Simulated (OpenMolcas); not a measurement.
**AlPH6 (SMILES [AlH3-][PH3+]): RI-MP2/cc-pV(T+d)Z (RICD fitting)**

What is the energy change on altering one bond length of AlPH6 at RI-MP2/cc-pV(T+d)Z (RICD fitting)? 

Program for the calculation: OpenMolcas 26.06.

4 further runs of the same task are left out: 4 set aside as unsound or not needed.

### 1 The system as given

AlPH6: 8 atoms, total charge 0, spin state singlet. As SMILES, `[AlH3-][PH3+]`. The shape comes from GFN2-xTB, which is rough for such elements, and wasn't checked as a minimum.

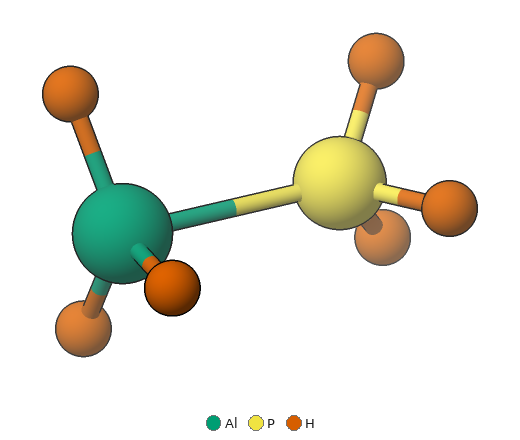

The structure, seen from a chosen angle (aluminium teal, phosphorus yellow, hydrogen orange).

### 2 The energy at RI-MP2/cc-pV(T+d)Z (RICD fitting)

The input, geom.xyz:

```xyz
8

Al    -0.494910     0.176720    -1.383090
P      0.354350    -0.131300     0.980840
H      0.479950    -0.854750    -2.049390
H     -1.971260    -0.256910    -1.077990
H     -0.159530     1.706380    -1.471330
H      0.878810     0.923450     1.704510
H      1.384890    -0.998040     1.296750
H     -0.472280    -0.565540     1.999720
```

The input, mol.inp:

```
&GATEWAY
BasLib=$CurrDir
Coord=geom.xyz
Basis=cc-pVTpdZ
Group=NoSym
RICD
&SEWARD
&SCF
PrOrbitals=1 2
&MBPT2
Frozen=10
```

The basis set cc-pV(T+d)Z is read from a file made from the Basis Set Exchange's data (not shown).

Run with:

```console
$ export MOLCAS_MEM=1860
$ pymolcas mol.inp > mol.log
```

The log of the run:

```text
--- Start Module: gateway ---
[...]
--- Stop Module: gateway /rc=_RC_ALL_IS_WELL_ ---
[...]
      Basis functions          162
[...]
--- Start Module: scf ---
[...]
       Convergence after   9 Iterations
[...]
::    Total SCF energy                               -586.1493796402
[...]
      Total spin, S                                     0.0000000000
[...]
      Total electronic charge=   34.000000
      Total            charge=   -0.000000
[...]
      Dipole Moment (debye):
      Origin of the operator (angstrom)=   -0.0349    0.0102   -0.1021
                   X=  1.3685E+00               Y= -5.0224E-01               Z=  3.7996E+00           Total=  4.0696E+00
      Quadrupole Moment (debye*angstrom):
[...]
--- Stop Module: scf /rc=_RC_ALL_IS_WELL_ ---
[...]
--- Start Module: mbpt2 ---
[...]
WARNING!
Default frozen orbitals as non valence orbitals is overwritten by user input.
Default values:   7
[...]
       Reference weight ( Cref**2 )         =        0.89787
::    Total MBPT2 energy                             -586.4203800011
[...]
--- Stop Module: mbpt2 /rc=_RC_ALL_IS_WELL_ ---
[...]
```

Wall time 10 s (1 thread of Arm Neoverse V1, shared host).

### 3 The distorted shape at the same level

The input, geom.xyz:

```xyz
8

Al    -0.461365     0.329716    -1.391916
P      0.387895     0.021696     0.972014
H      0.513495    -0.701754    -2.058216
H     -1.937715    -0.103914    -1.086816
H     -0.159530     1.706380    -1.471330
H      0.912355     1.076446     1.695684
H      1.418435    -0.845044     1.287924
H     -0.438735    -0.412544     1.990894
```

The input, mol.input:

```
>>> EXPORT MOLCAS_PRINT=2

&GATEWAY
 BasLib = $CurrDir
 Coord = geom.xyz
 Basis = cc-pVTpdZ
 Group = NoSym
 RICD

&SEWARD

&SCF
 PrOrbitals = 1 2

&MBPT2
 Frozen = 10
```

The basis set cc-pV(T+d)Z is read from a file made from the Basis Set Exchange's data (not shown).

Run with:

```console
$ export MOLCAS_MEM=1860
$ pymolcas mol.input > mol.log
```

The log of the run:

```text
--- Start Module: gateway ---
[...]
--- Stop Module: gateway /rc=_RC_ALL_IS_WELL_ ---
[...]
      Basis functions          162
[...]
--- Start Module: scf ---
[...]
       Convergence after   9 Iterations
[...]
::    Total SCF energy                               -586.1392892390
[...]
      Total spin, S                                     0.0000000000
[...]
      Total electronic charge=   34.000000
      Total            charge=   -0.000000
[...]
      Dipole Moment (debye):
      Origin of the operator (angstrom)=   -0.0019    0.1608   -0.1107
                   X=  1.4221E+00               Y= -1.7199E-01               Z=  3.7320E+00           Total=  3.9974E+00
      Quadrupole Moment (debye*angstrom):
[...]
--- Stop Module: scf /rc=_RC_ALL_IS_WELL_ ---
[...]
--- Start Module: mbpt2 ---
[...]
WARNING!
Default frozen orbitals as non valence orbitals is overwritten by user input.
Default values:   7
[...]
       Reference weight ( Cref**2 )         =        0.89857
::    Total MBPT2 energy                             -586.4107847746
[...]
--- Stop Module: mbpt2 /rc=_RC_ALL_IS_WELL_ ---
[...]
```

Run time: 11 s. Hardware: 1 thread of Arm Neoverse V1, shared host.

### 4 Outcome

Level: RI-MP2/cc-pV(T+d)Z (RICD fitting), 10 core orbitals frozen.

| quantity | value |
| --- | --- |
| first shape: total energy | -586.42038 Eh |
| first shape: dipole moment (mean-field density) | 4.07 D |
| first shape: HOMO energy (Hartree–Fock orbitals) | -11.02 eV |
| first shape: LUMO energy (Hartree–Fock orbitals) | 2.52 eV |
| first shape: HOMO–LUMO gap (Hartree–Fock orbitals) | 13.54 eV |
| first shape: correlation energy (10 core orbitals frozen) | -271.0 mEh |
| distorted shape: total energy | -586.41078 Eh |
| distorted shape: dipole moment (mean-field density) | 4.00 D |
| distorted shape: HOMO energy (Hartree–Fock orbitals) | -10.93 eV |
| distorted shape: LUMO energy (Hartree–Fock orbitals) | 2.55 eV |
| distorted shape: HOMO–LUMO gap (Hartree–Fock orbitals) | 13.48 eV |
| distorted shape: correlation energy (10 core orbitals frozen) | -271.5 mEh |
| energy change with the Al1–H5 bond shortened from 1.568 to 1.412 Å | 0.261 eV |

What this shows: With the Al1–H5 bond shortened from 1.568 to 1.412 Å the energy rises by 0.26 eV (6.0 kcal/mol). The first shape isn't relaxed at this level, so the change isn't measured from a minimum. Mulliken charges (distorted shape) of the mean-field density run from -0.23 on H5 to +0.41 on Al1; they depend strongly on the basis.
